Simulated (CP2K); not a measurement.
# BF2 (SMILES F[B]F) at UHF/cc-pVTZ

Aim: the energy change on altering one bond length of BF2 at UHF/cc-pVTZ, from 2 runs. 

Program for the calculation: CP2K 2026.2.

**1. Starting point**

BF2: 3 atoms, total charge 0, spin state doublet. As SMILES, `F[B]F`. The shape is that of a PBE0-D4/def2-TZVP optimisation.

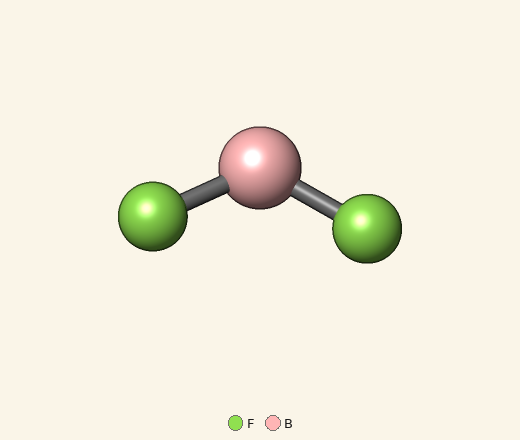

The structure, seen from a chosen angle (fluorine green, boron pink).

**2. A single-point energy at UHF/cc-pVTZ**

Contents of mol.inp:

```
&GLOBAL
   PROJECT mol
   RUN_TYPE ENERGY
   PRINT_LEVEL MEDIUM
&END GLOBAL

&FORCE_EVAL
   METHOD QUICKSTEP
   &DFT
      BASIS_SET_FILE_NAME ./cc_pvtz.basis
      POTENTIAL_FILE_NAME POTENTIAL
      CHARGE 0
      MULTIPLICITY 2
      SPIN_POLARIZED T
      &QS
         METHOD GAPW
         EPS_DEFAULT 1.0E-10
      &END QS
      &MGRID
         CUTOFF 280
         REL_CUTOFF 50
         NGRIDS 4
      &END MGRID
      &POISSON
         PERIODIC NONE
         POISSON_SOLVER MULTIPOLE
      &END POISSON
      &SCF
         SCF_GUESS ATOMIC
         EPS_SCF 1.0E-06
         MAX_SCF 40
         &OT ON
            MINIMIZER DIIS
            PRECONDITIONER FULL_ALL
         &END OT
         &OUTER_SCF
            EPS_SCF 1.0E-06
            MAX_SCF 10
         &END OUTER_SCF
      &END SCF
      &XC
         &XC_FUNCTIONAL NONE
         &END XC_FUNCTIONAL
         &HF
            FRACTION 1
            &SCREENING
               EPS_SCHWARZ 1.0E-10
               SCREEN_ON_INITIAL_P F
            &END SCREENING
            &INTERACTION_POTENTIAL
               POTENTIAL_TYPE COULOMB
            &END INTERACTION_POTENTIAL
            &MEMORY
               MAX_MEMORY 1050
            &END MEMORY
         &END HF
      &END XC
      &PRINT
         &MOMENTS
            PERIODIC F
            REFERENCE COM
            MAX_MOMENT 1
         &END MOMENTS
         &MO_CUBES
            NLUMO 1
            NHOMO -1
            WRITE_CUBE F
         &END MO_CUBES
         &LOWDIN ON
         &END LOWDIN
         &HIRSHFELD OFF
         &END HIRSHFELD
      &END PRINT
   &END DFT
   &SUBSYS
      &CELL
         ABC [angstrom] 8.3 8.8 7.5
         PERIODIC NONE
      &END CELL
      &COORD
         F      4.808000     3.508400     3.996650
         B      4.573900     4.793200     4.017950
         F      3.492000     5.291600     3.482050
      &END COORD
      &KIND F
         BASIS_SET cc-pVTZ
         POTENTIAL ALL
         LEBEDEV_GRID 194
         RADIAL_GRID 100
      &END KIND
      &KIND B
         BASIS_SET cc-pVTZ
         POTENTIAL ALL
         LEBEDEV_GRID 194
         RADIAL_GRID 100
      &END KIND
   &END SUBSYS
&END FORCE_EVAL
```

Run with:

```console
$ OMP_NUM_THREADS=1 cp2k.psmp mol.inp > mol.out
```

The program printed:

```text
CP2K| version string:                                       CP2K version 2026.2
[...]
 GLOBAL| Method name                                                        CP2K
[...]
 GLOBAL| Run type                                                         ENERGY
[...]
 DFT| Spin unrestricted (spin-polarized) Kohn-Sham calculation               UKS
 DFT| Multiplicity                                                             2
[...]
 DFT| Charge                                                                   0
[...]
 QS| Method:                                                                GAPW
[...]
 QS| Density cutoff [a.u.]:                                                140.0
[...]
 QS| Relative density cutoff [a.u.]:                                        25.0
[...]
                             - Atoms:                                          3
[...]
                             - Spherical basis functions:                     90
[...]
 Number of electrons:                                                         12
[...]
     1 OT DIIS     0.15E+00    9.6     0.20382271      -207.6866564950 -2.08E+02
[...]
    18 OT DIIS     0.15E+00    0.4     0.00000041      -223.7076026829 -2.52E-09
  *** SCF run converged in    18 steps ***
[...]
  Overlap energy of the core charge distribution:               0.00001373790659
  Self energy of the core charge distribution:               -225.37911717840331
  Core Hamiltonian energy:                                    -15.85129712296138
  Hartree energy:                                              33.80367644296909
  Exchange-correlation energy:                                  0.00000000000000
  Hartree-Fock Exchange energy:                               -24.14754089463953
[...]
                     Mulliken Population Analysis
 #  Atom  Element  Kind  Atomic population (alpha,beta) Net charge  Spin moment
       1     F        1         4.624132     4.604254    -0.228386     0.019878
       2     B        2         2.751796     1.791402     0.456802     0.960394
       3     F        1         4.624072     4.604344    -0.228415     0.019728
 # Total charge and spin       12.000000    11.000000     0.000000     1.000000
[...]
  Dipole moment [Debye]
    X=  0.3840917E+00 Y=  0.3596443E+00 Z=  0.2521857E+00  Total=      0.5834964
[...]
 HOMO - LUMO gap [eV] :   20.022006
 ENERGY| Total FORCE_EVAL ( QS ) energy [hartree]           -223.707602682882651
[...]
```

Run time: 35 s. Hardware: 1 thread of Arm Neoverse V1, shared host; peak memory 0.42 GiB.

**3. The distorted shape at the same level**

Contents of run.inp:

```
&GLOBAL
 PROJECT run
 RUN_TYPE ENERGY
 PRINT_LEVEL MEDIUM
&END GLOBAL

&FORCE_EVAL
 METHOD QS
 &DFT
  BASIS_SET_FILE_NAME ./cc_pvtz.basis
  POTENTIAL_FILE_NAME POTENTIAL
  MULTIPLICITY 2
  UKS T
  &QS
   METHOD GAPW
   EPS_DEFAULT 1.0E-10
  &END QS
  &MGRID
   CUTOFF 280
   REL_CUTOFF 50
   NGRIDS 4
  &END MGRID
  &POISSON
   PERIODIC NONE
   POISSON_SOLVER MULTIPOLE
  &END POISSON
  &SCF
   SCF_GUESS ATOMIC
   EPS_SCF 1.0E-06
   MAX_SCF 40
   &OT
    MINIMIZER DIIS
    PRECONDITIONER FULL_ALL
   &END OT
   &OUTER_SCF
    EPS_SCF 1.0E-06
    MAX_SCF 10
   &END OUTER_SCF
  &END SCF
  &XC
   &XC_FUNCTIONAL NONE
   &END XC_FUNCTIONAL
   &HF
    FRACTION 1
    &SCREENING
     EPS_SCHWARZ 1.0E-10
    &END SCREENING
    &MEMORY
     MAX_MEMORY 1050
    &END MEMORY
   &END HF
  &END XC
  &PRINT
   &MOMENTS
    PERIODIC F
    REFERENCE COM
    MAX_MOMENT 1
   &END MOMENTS
   &MO_CUBES
    NLUMO 3
    NHOMO -1
    WRITE_CUBE F
   &END MO_CUBES
   &LOWDIN ON
   &END LOWDIN
   &HIRSHFELD OFF
   &END HIRSHFELD
  &END PRINT
 &END DFT
 &SUBSYS
  &CELL
   ABC 8.4 9.2 7.5
   PERIODIC NONE
  &END CELL
  &COORD
   F      4.893118     3.515663     3.990259
   B      4.588782     5.185937     4.017950
   F      3.506882     5.684337     3.482050
  &END COORD
  &KIND F
   BASIS_SET cc-pVTZ
   POTENTIAL ALL
   LEBEDEV_GRID 194
   RADIAL_GRID 100
  &END KIND
  &KIND B
   BASIS_SET cc-pVTZ
   POTENTIAL ALL
   LEBEDEV_GRID 194
   RADIAL_GRID 100
  &END KIND
 &END SUBSYS
&END FORCE_EVAL
```

Run with:

```console
$ OMP_NUM_THREADS=1 cp2k.psmp -i run.inp -o run.out
```

The program printed:

```text
CP2K| version string:                                       CP2K version 2026.2
[...]
 GLOBAL| Method name                                                        CP2K
[...]
 GLOBAL| Run type                                                         ENERGY
[...]
 DFT| Spin unrestricted (spin-polarized) Kohn-Sham calculation               UKS
 DFT| Multiplicity                                                             2
[...]
 DFT| Charge                                                                   0
[...]
 QS| Method:                                                                GAPW
[...]
 QS| Density cutoff [a.u.]:                                                140.0
[...]
 QS| Relative density cutoff [a.u.]:                                        25.0
[...]
                             - Atoms:                                          3
[...]
                             - Spherical basis functions:                     90
[...]
 Number of electrons:                                                         12
[...]
     1 OT DIIS     0.15E+00    9.2     0.20314260      -207.0471117355 -2.07E+02
[...]
    18 OT DIIS     0.15E+00    0.4     0.00000066      -223.6351534862 -7.80E-09
  *** SCF run converged in    18 steps ***
[...]
  Overlap energy of the core charge distribution:               0.00000686584222
  Self energy of the core charge distribution:               -225.37911717840331
  Core Hamiltonian energy:                                    -16.30407351698593
  Hartree energy:                                              34.20065913377102
  Exchange-correlation energy:                                  0.00000000000000
  Hartree-Fock Exchange energy:                               -24.00289541971488
[...]
                     Mulliken Population Analysis
 #  Atom  Element  Kind  Atomic population (alpha,beta) Net charge  Spin moment
       1     F        1         4.778232     4.661259    -0.439491     0.116973
       2     B        2         2.628720     1.758421     0.612859     0.870299
       3     F        1         4.593048     4.580321    -0.173368     0.012727
 # Total charge and spin       12.000000    11.000000     0.000000     1.000000
[...]
  Dipole moment [Debye]
    X= -0.1366489E+00 Y=  0.2431478E+01 Z=  0.2088692E+00  Total=      2.4442551
[...]
 WARNING : did not converge in ot_eigensolver
 number of iterations          299  exceeded maximum
 current gradient / target gradient   2.2443528292974676E-005  /    1.0000000000000001E-005
[...]
 HOMO - LUMO gap [eV] :   16.914373
 ENERGY| Total FORCE_EVAL ( QS ) energy [hartree]           -223.635153486209816
[...]
```

It took 35 s on 1 thread of Arm Neoverse V1, shared host; peak memory 0.43 GiB.

**4. Results**

Level: UHF/cc-pVTZ.

| quantity | value |
| --- | --- |
| first shape: total energy | -223.70760 Eh |
| first shape: dipole moment | 0.58 D |
| first shape: HOMO energy (highest over α and β) | -11.23 eV |
| first shape: LUMO energy (lowest over α and β) | 1.91 eV |
| first shape: ⟨S²⟩ | 0.752 |
| distorted shape: total energy | -223.63515 Eh |
| distorted shape: dipole moment | 2.44 D |
| distorted shape: HOMO energy (highest over α and β) | -12.65 eV |
| distorted shape: LUMO energy (lowest over α and β) | 0.72 eV |
| distorted shape: ⟨S²⟩ | 0.759 |
| energy change with the F1–B2 bond stretched from 1.306 to 1.698 Å | 1.971 eV |

In words: With the F1–B2 bond stretched from 1.306 to 1.698 Å the energy rises by 1.97 eV (45 kcal/mol). The first shape isn't relaxed at this level, so the change isn't measured from a minimum.
